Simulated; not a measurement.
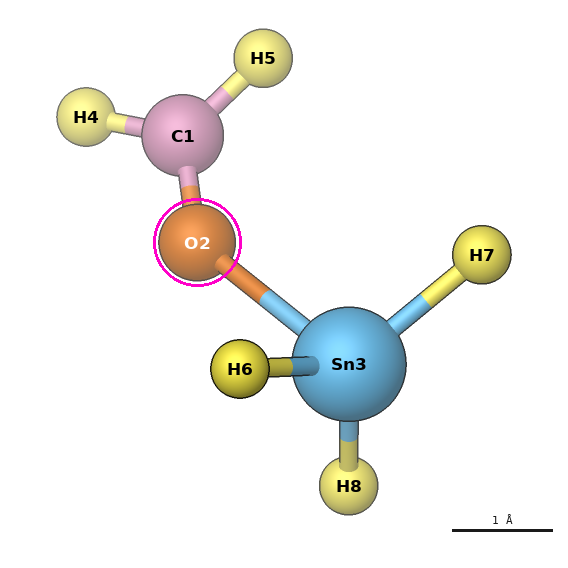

Figure made from data computed with an electronic-structure code.

Orthographic view. Depth is shown by fading: the farther an atom, the more it takes the colour of the background. The species has charge +1 and is a spin singlet. Geometry: atoms displaced at random (about 0.015 Å) from a stationary point of GFN2-xTB.

Which atoms are bonded to the circled atom?

Answer. The circled atom is O2; it is bonded to C1, Sn3.

Of Sn3 and H8, which is nearer the viewer?

Answer. Sn3; the bond to H8 points away from the viewer, so it looks shorter than its 1.68 Å.

Which atom is nearest the viewer?

Answer. H6, 2.2 Å in front of the mean position.

Time and hardware: the CCSD(T)/def2-TZVPP run behind this (8 atoms in its input) needed 4.1 min on 4 threads (processor not recorded). The program was a development build.
